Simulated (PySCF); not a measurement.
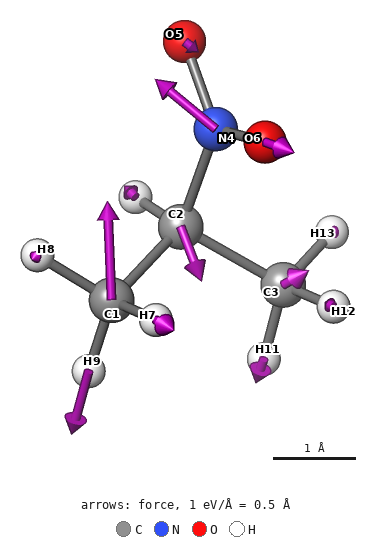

Starting geometry of C₃H₇NO₂ with the computed forces as purple arrows. Style: ball-and-stick. Shown from a free direction.

The start comes from GFN2-xTB. Its atoms were then displaced at random by about 0.01 Å.

Level of theory: PySCF 2.14.0, density-fitted response routines, PBE0-D3(BJ)/def2-SVP geometry optimisation, gas phase. 

**What follows when this structure is relaxed?**

It isn't relaxed: the largest force vector, on a C atom, is 2.45 eV/Å. The final displacements have little in common with the starting forces (cosine between the two patterns 0.29). Over 6 geometry steps the energy falls by 13.6 kJ/mol. The atom that moves furthest after the best rigid fit is an O atom (0.13 Å). Largest moves by element: O 0.13 Å, H 0.08 Å, N 0.04 Å, C 0.03 Å. Near-neighbour distances that change, for instance: C–H 1.050 → 1.099 Å, C–N 1.484 → 1.512 Å, C–H 1.074 → 1.099 Å, C–C 1.530 → 1.515 Å. Among the angles between lasting bonds that change: C–C–H 108.0° → 111.4°, C–C–C 110.7° → 113.6°, N–C–H 106.3° → 103.6°.

Time and hardware: the PBE0-D3(BJ)/def2-SVP geometry optimisation behind this (13 atoms in its input) took 49 s on one thread of Arm Neoverse V1, with a peak memory of 0.5 GiB. The host was shared with other jobs, which can slow a run.
